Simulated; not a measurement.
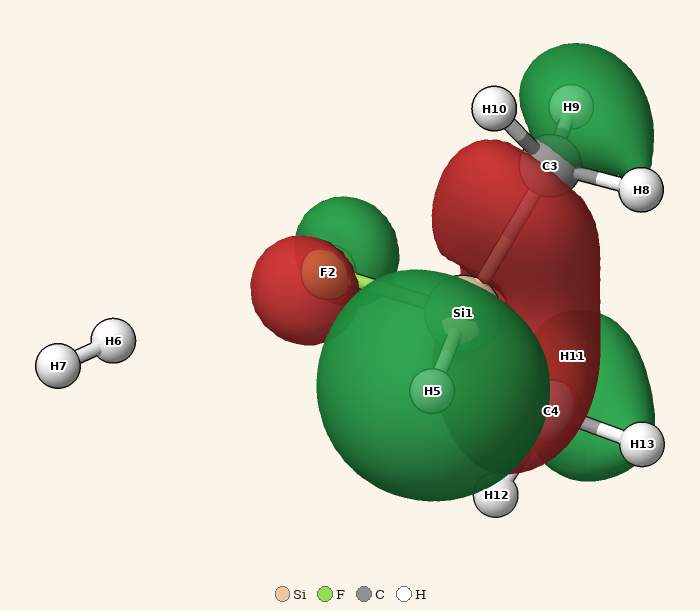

Figure 1: C₂H₇FSi···H₂. The HOMO−1 at ±0.1 Å⁻³ᐟ² (green and red are the two phases), seen at a tilt.

The reactant side of a reaction path; geometry: PBE0-D4/def2-TZVP.

The calculation used RKS PBE0-D4/def2-TZVPP.

```yaml
atoms:
  - { symbol: Si, position_ang: [-0.1245, 0.0718, 0.1171] }
  - { symbol: F, position_ang: [1.4329, -0.1460, -0.2300] }
  - { symbol: C, position_ang: [-0.9088, -1.5983, 0.3214] }
  - { symbol: C, position_ang: [-0.8879, 1.0622, -1.2549] }
  - { symbol: H, position_ang: [-0.1673, 0.8300, 1.3962] }
  - { symbol: H, position_ang: [3.2973, 0.7535, 1.3267] }
  - { symbol: H, position_ang: [3.7413, 1.0550, 1.8461] }
  - { symbol: H, position_ang: [-1.9619, -1.4944, 0.5975] }
  - { symbol: H, position_ang: [-0.8574, -2.1736, -0.6064] }
  - { symbol: H, position_ang: [-0.4101, -2.1711, 1.1065] }
  - { symbol: H, position_ang: [-0.8362, 0.5241, -2.2048] }
  - { symbol: H, position_ang: [-0.3772, 2.0201, -1.3768] }
  - { symbol: H, position_ang: [-1.9402, 1.2667, -1.0384] }
```

> Where does this orbital lie, and at what energy?

Its weight (Hirshfeld) is mainly on H5 (about 30 %), Si1 (about 30 %), C4 (about 10 %), C3 (about 10 %) and F2 (about 10 %). Its energy is −8.96 eV.

The PBE0-D4/def2-TZVPP run behind this (13 atoms in its input) took 5.5 s of wall time on 4 threads of AMD EPYC. The command was `dft run in.yaml --threads 4 --pin off --events-out ev --progress --plain --max-ram 9574MiB`. The host was shared, so the time is rough. The program was a development build.
